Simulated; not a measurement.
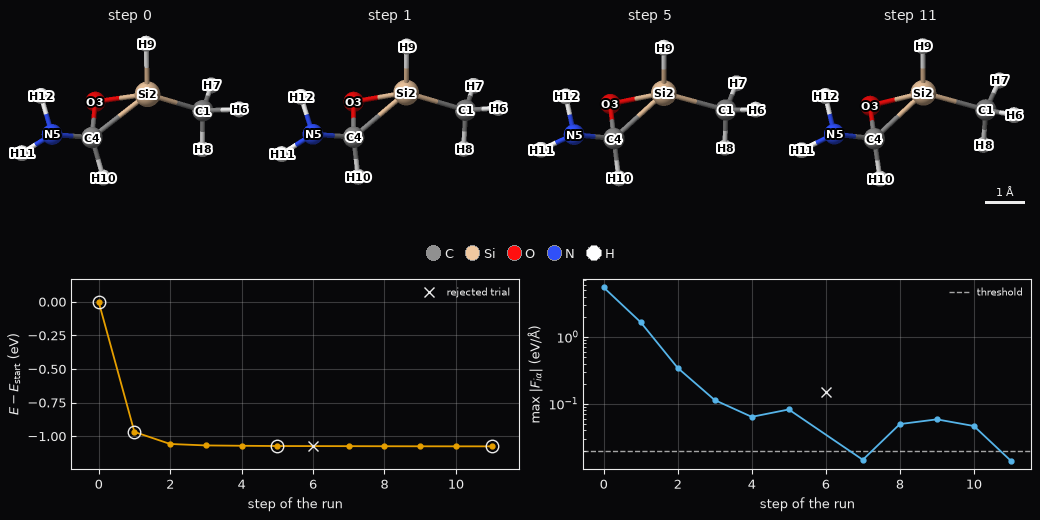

Frames of a relaxation of C$_{2}$H$_{7}$NOSi, marked on the history of the run. The picture is a ball-and-stick view, seen from a free direction.

The run prepares the start of a later molecular dynamics calculation, from a guessed geometry.

Level of theory: RHF/STO-3G. Settings: no spin polarisation; force threshold 0.02 eV/Å; at most 40 steps.

### Describe the path.

H7 moves most after the best rigid fit: 0.31 Å. Largest moves by element: H 0.31 Å, O 0.25 Å, Si 0.20 Å, N 0.09 Å, C 0.09 Å. Some distances before and after: Si2–H9 1.509 → 1.421 Å, O3–C4 1.372 → 1.459 Å, C1–H6 1.170 → 1.083 Å, C1–Si2 1.778 → 1.852 Å. Bond angles that change, for instance: Si2–C4–H10 110.0° → 121.1°, Si2–O3–C4 75.6° → 68.6°, N5–C4–H10 116.5° → 109.7°. The energy falls by 1.075 eV in 10 accepted moves (11 points after the start). Largest force component: 5.5 eV/Å at the start, 0.014 eV/Å at the end. The line search rejected the trial step at point 6 of the run, counted from 0. The forces were under the threshold at step 7 (counted from 0), but the run went on from there. The run took 14 s on 1 thread of Arm Neoverse V1 (shared host), peak memory 0.13 GiB. From step 0 to 1: H10 moves most (0.14 Å), energy −0.967 eV. From step 1 to 5: H12 moves most (0.17 Å), energy −0.105 eV. From step 5 to 11: H atoms move most (0.15 Å), energy −0.002 eV.

| step | E − E(0), eV | largest force component, eV/Å | note |
| --- | --- | --- | --- |
| 0 | 0.0000 | 5.4931 |  |
| 1 | -0.9672 | 1.6580 |  |
| 2 | -1.0569 | 0.3439 |  |
| 3 | -1.0678 | 0.1137 |  |
| 4 | -1.0703 | 0.0638 |  |
| 5 | -1.0723 | 0.0822 |  |
| 6 | -1.0706 | 0.1522 | rejected |
| 7 | -1.0732 | 0.0145 |  |
| 8 | -1.0739 | 0.0497 |  |
| 9 | -1.0742 | 0.0585 |  |
| 10 | -1.0745 | 0.0465 |  |
| 11 | -1.0747 | 0.0140 |  |

Limits of the set-up: STO-3G is a minimal basis, so the numbers are rough.
